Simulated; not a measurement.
# Ga2Si3: a trial structure relaxed

Where does Ga2Si3 go from the start given, A-type sesquioxide type (P-3m1, No. 164)?

Method: DFT r2SCAN, scalar-relativistic, plane waves, PAW.

1 further run of the same task is left out (it didn't finish).

### Step 1. Starting point

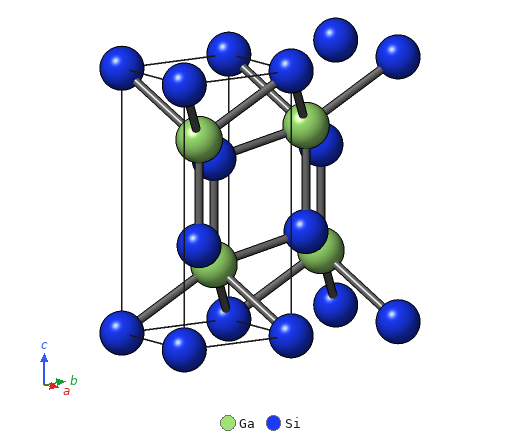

The starting structure, seen slightly off an axis (gallium green, silicon blue). 1×2×1 cells are drawn. Atoms on the faces are drawn again on the opposite ones.

Coordinates:

```
CELL_PARAMETERS angstrom
3.86922 0.00000 0.00000
-1.93461 3.35084 0.00000
0.00000 0.00000 6.01987
ATOMIC_POSITIONS crystal
Ga 0.33333 0.66667 0.24500
Ga 0.66667 0.33333 0.75500
Si 0.00000 0.00000 0.00000
Si 0.33333 0.66667 0.64500
Si 0.66667 0.33333 0.35500
```

### Step 2. Quick check of gap, pressure and forces

input.yaml

```yaml
crystal:
  lattice:
    - [3.8692151247, 0.0, 0.0]
    - [-1.9346075624, 3.3508385907, 0.0]
    - [0.0, 0.0, 6.0198702321]
  atoms:
    - { symbol: Ga, position: [0.3333333333, 0.6666666667, 0.245] }
    - { symbol: Ga, position: [0.6666666667, 0.3333333333, 0.755] }
    - { symbol: Si, position: [0.0, 0.0, 0.0] }
    - { symbol: Si, position: [0.3333333333, 0.6666666667, 0.645] }
    - { symbol: Si, position: [0.6666666667, 0.3333333333, 0.355] }
basis:
  ecutwfc: 500
kpoints:
  mp_grid: { grid: [6, 6, 4] }
hamiltonian:
  xc: r2scan
scf:
  occupations: { method: gaussian, width: 0.1 }
  lower_state_search: "off"
output:
  forces: true
  stress: true
  eigenvalues: true
```

Command:

```sh
> dft run input.yaml --threads 1 --pin off --max-ram 2560MiB --backend cpu --events-out ev --progress --plain --runs-dir out
```

The program printed (excerpt; [...] marks lines left out):

```text
Warning: RAYON_NUM_THREADS=1 ignored (pool sized by the plan → 1); use --threads N
[...]
Pseudopotentials: kind: paw
Pseudopotential: Ga, paw, valence charge 13, recommended cutoff 500 eV (meta_gga), Ga.paw
Pseudopotential: Si, paw, valence charge 4, recommended cutoff 500 eV (meta_gga), Si.paw
Functional definition: r2SCAN
[...]
Crystal: 5 atoms, lattice volume = 78.048 Å³
Basis set: ecut = 500 eV, 1971 PW (Γ), exchange–correlation on 120×120×180 points (64 copies of the dense FFT grid, shifted against one another)
Bands: 24, of which v1, the nominal top of the filled ones, is band 19 counted from 1 (18 counted from 0)
Symmetry: 12 space group operations
[...]
SCF converged after 7 iterations
Free energy (F): -9494.221680 eV
[...]
E sigma→0 (E₀):  -9494.216446 eV
Entropy (-TS):   -0.010467 eV (-2.093 meV/atom)
Fermi energy:    10.712098 eV
[...]
--- Forces (eV/Å), atoms counted from 1 ---
  atom   1  Ga    -0.00000000    -0.00000000    -1.87892741
  atom   2  Ga     0.00000000     0.00000000     1.87892741
  atom   3  Si     0.00000000    -0.00000000     0.00000000
  atom   4  Si    -0.00000000     0.00000000     0.07934443
  atom   5  Si     0.00000000     0.00000000    -0.07934443
[...]
--- Stress (GPa, compression-positive) ---
       16.951819      -0.000000       0.000000
       -0.000000      16.951819       0.000000
        0.000000       0.000000      18.201296
  P = ⅓ Tr σ = 17.3683 GPa (173.683 kbar)
--- Band table (eV; the first three rows and the last of 24) ---
[... band rows left out ...]
[...]
```

It took 9.8 s on 1 thread of Arm Neoverse V1, shared host; peak memory 0.52 GiB.

From the probe: pressure 17.4 GPa, largest force 1.88 eV/Å, gap on this mesh none (metal). With stress or forces this large, a rough relaxation on a coarse mesh goes ahead of the careful one.

(Continued in part 2 of 3.)
